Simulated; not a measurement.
Single-point calculation, with input and output: ThAs

- system: ThAs (Fm-3m, 2 atoms in the cell)
- method: DFT PBE, scalar-relativistic, plane waves, PAW, no spin polarisation

Figures and captions count atoms from 1; the log counts them from 0 in places.

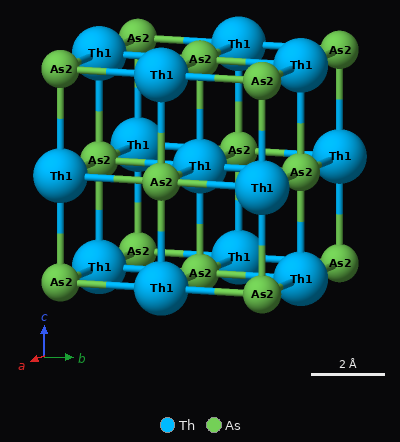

Fig. 1: The structure (ball-and-stick view of the cell 4 times as large as that of the calculation, set on its symmetry axes, seen slightly off an axis; atoms are numbered from 1 in the order of the input). Near neighbours in the crystal (not all of them lie inside the picture): Th has 6 As at 2.99 Å; As has 6 Th at 2.99 Å.

**Input**
```yaml
crystal:
  lattice:
    - [0.0, 2.9860014484, 2.9860014484]
    - [2.9860014484, 0.0, 2.9860014484]
    - [2.9860014484, 2.9860014484, 0.0]
  atoms:
    - { symbol: Th, position: [0.5, 0.5, 0.5] }
    - { symbol: As, position: [0.0, 0.0, 0.0] }
basis:
  ecutwfc: 420
  ecutrho_ratio: 4
kpoints:
  mp_grid: { grid: [10, 10, 10] }
hamiltonian:
  xc: pbe
scf:
  occupations: { method: gaussian, width: 0.05 }
output:
  forces: true
  stress: true
  eigenvalues: true
```

Command:
```bash
dft run input.yaml --threads 4 --pin off --max-ram 9216MiB --backend cpu --events-out ev --progress --plain --runs-dir out
```

**Log**
```
Engine: dft, aarch64-unknown-linux-gnu
Pseudopotentials: kind: paw
Pseudopotential: Th, paw, valence charge 12, recommended cutoff 420 eV (normal), Th.paw
Pseudopotential: As, paw, valence charge 15, recommended cutoff 420 eV (normal), As.paw
Functional definition: PBE
  parameter kappa = 0.804
  parameter beta = 0.06672455060314922
  exchange = pbe_x(kappa = kappa, mu = beta*pi^2/3)
  correlation = pbe_c(beta = beta)
Crystal: 2 atoms, lattice volume = 53.248 Å³
Basis set: ecut = 420 eV, 1037 PW (Γ), exchange–correlation on 60×60×60 points (8 copies of the dense FFT grid, shifted against one another)
Bands: 18, of which v1, the nominal top of the filled ones, is band 14 counted from 1 (13 counted from 0)
Symmetry: 48 space group operations
Space group: Fm-3m (ITA 225), of the structure as read, at distance tolerance 3.8e-5 Å
k-points: 47 of 1000
Non-local potential: Th, projectors of the file, l = 0: 3, l = 1: 2, l = 2: 2, l = 3: 3
Non-local potential: As, projectors of the file, l = 0: 2, l = 1: 2, l = 2: 3, l = 3: 1
PAW form: soft (Blöchl's): semilocal exchange-correlation on the pseudo side does not see the compensation charge
PAW one-centre angular grid: Th, 590 points (default); XC on 64 Gauss nodes
PAW one-centre angular grid: As, 590 points (default); XC on 64 Gauss nodes
Initial density: superposition of atomic densities (neutral atoms: chi_scale 0, normalization atom), corrected by the library's trained network
Initial wavefunctions: pseudopotential atomic-orbital guess
Functional: x = pbe(κ = 0.804, μ = 0.2195149727645171), c = pbe(β = 0.06672455060314922)
SCF iter   1: F=—  HF=-18092.584604 eV  |F-HF|=—  |Δ(HF+E_count)|=         —  Δρ=1.30e-3  dr2=2.68e-4  ethr=1.77e-3  ⟨swp⟩=4.1  Hψ=3410  notcnv=0
preconditioner: auto → Kerker (q_TF=auto, 2.436 Å⁻¹)  [metal: Δε(μ)=0.035 eV  Ē_g=11.282 eV  σ=0.050 eV  W_gap=0.36  n_scr=14 (ndim 8)  ℏωp=19.7 eV  f_vac=0.000  D(μ)=1.79/eV (n_scr^D=14)]
SCF iter   2: F=—  HF=-18092.584934 eV  |F-HF|=—  |Δ(HF+E_count)|=   3.30e-4  Δρ=7.36e-4  dr2=1.08e-4  ethr=9.93e-7  ⟨swp⟩=2.9  Hψ=2035  notcnv=0
SCF iter   3: F=—  HF=-18092.585062 eV  |F-HF|=—  |Δ(HF+E_count)|=   1.28e-4  Δρ=2.11e-4  dr2=1.45e-5  ethr=4.01e-7  ⟨swp⟩=2.0  Hψ=1425  notcnv=0  defer=2
SCF iter   4: F=—  HF=-18092.585058 eV  |F-HF|=—  |Δ(HF+E_count)|=   3.36e-6  Δρ=7.90e-5  dr2=2.42e-6  ethr=5.39e-8  ⟨swp⟩=2.0  Hψ=1416  notcnv=0  defer=2
SCF iter   5: F=—  HF=-18092.585059 eV  |F-HF|=—  |Δ(HF+E_count)|=   7.07e-7  Δρ=1.97e-5  dr2=1.16e-7  ethr=8.98e-9  ⟨swp⟩=2.0  Hψ=1424  notcnv=0  defer=2
SCF iter   6: F=-18092.585059 eV  HF=-18092.585059 eV  |F-HF|=4.03e-9  |Δ(HF+E_count)|=   1.36e-7  Δρ=3.17e-6  dr2=3.21e-9  ethr=3.70e-10  ⟨swp⟩=5.6  Hψ=3709  notcnv=0
SCF 1 converged in 6 iterations: F = -18092.585059 eV  dr2 = 3.21e-9
  greatest PAW one-centre occupation: 0.999 electrons in one spin orbital (limit 2), on the As atom at site 1 (counted from 0), in its partial waves of l = 2
SCF converged after 6 iterations
Free energy (F): -18092.585059 eV
Harris-Foulkes:  -18092.585059 eV  (|F-HF|=4.03e-9)
Internal energy: -18092.582827 eV  (E = F + TS)
E sigma→0 (E₀):  -18092.583943 eV
Entropy (-TS):   -0.002232 eV (-1.116 meV/atom)
Fermi energy:    13.969871 eV
--- Per-component energies (eV) ---
  E_band       = -202.177638
  E_kinetic    = 330.038529
  E_local      = -2142.720249  (includes V_loc(G=0)·N_el)
  E_nonlocal   = -511.679918
  E_hartree    = 1097.610312
  E_xc         = -469.015551
  E_vxc        = -258.100427  (∫ρ·V_xc dr)
  E_paw        = -13884.211724  (= ΣΔE_a)
  E_vpaw       = 185.064868  (= ΣTr[D̂ρ^β])
  E_aug_tail   = 0.000008  (compensation charges beyond the density's cutoff)
  E_ewald      = -2512.604234
  E_smearing   = -0.002232  (= −TS)
  E_closure    = 0.000000  (closes the sum)
  Σ components = -18092.585059   (vs F -18092.585059, Δ=0.00e0)
--- Forces (eV/Å), atoms counted from 1 ---
  atom   1  Th     0.00000000    -0.00000000     0.00000000
  atom   2  As    -0.00000000     0.00000000    -0.00000000
  max |Σ_I F_I| component: 8.68e-30 eV/Å
--- Stress (GPa, compression-positive) ---
        1.990698      -0.000000      -0.000000
        0.000000       1.990698       0.000000
        0.000000       0.000000       1.990698
  P = ⅓ Tr σ = 1.9907 GPa (19.907 kbar)
--- Band table (eV; the first three rows and the last of 47) ---
  k-point 0: bands = ["-25.9015", "-21.2519", "-21.2519", "-21.2328", "-21.2328", "-21.2328", "-3.6453", "-3.6453", "-3.6453", "2.2822", "12.3418", "12.3418", "12.3418", "14.0736", "14.0736", "14.0736", "14.9920", "15.2332"]
  k-point 1: bands = ["-25.8986", "-21.2520", "-21.2520", "-21.2327", "-21.2327", "-21.2327", "-3.7450", "-3.6499", "-3.6499", "2.4652", "11.7969", "12.0568", "12.0568", "13.9751", "14.2074", "14.2074", "15.2968", "15.4362"]
  k-point 2: bands = ["-25.8909", "-21.2522", "-21.2522", "-21.2327", "-21.2326", "-21.2326", "-3.9861", "-3.6619", "-3.6619", "2.9399", "10.7556", "11.4994", "11.4994", "13.9400", "14.5390", "14.5390", "15.7372", "15.7372"]
  k-point 46: bands = ["-25.8631", "-21.2521", "-21.2481", "-21.2326", "-21.2322", "-21.2317", "-4.1427", "-4.0273", "-3.9588", "3.2947", "10.5271", "11.5243", "11.6024", "13.9780", "14.9207", "15.7317", "15.8017", "15.9150"]
```

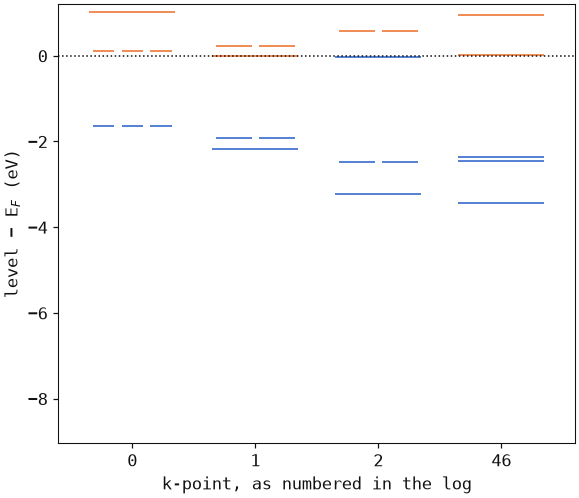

Fig. 2: Kohn–Sham levels near the Fermi level (dotted) at the few k-points that the log prints; levels within 0.02 eV of each other stand side by side. The system is metallic on the full mesh.

**Summary**

```tsv
quantity	value
outcome	converged
space group (tolerance 0.01 Å)	Fm-3m (225)
electrons treated	27
free energy	−18092.5851 eV
Fermi energy	13.970 eV
gap on the k-point mesh	none (metallic)
pressure	1.99 GPa
largest force (length of the vector)	under 0.001 eV/Å
hardware	4 threads of Arm Neoverse V2, 24 GiB of memory available, shared host
wall time	1.1 s (CPU time 2.5 s)
peak memory	0.38 GiB
```

**Remarks**

Spin–orbit coupling is left out, which matters for Th.
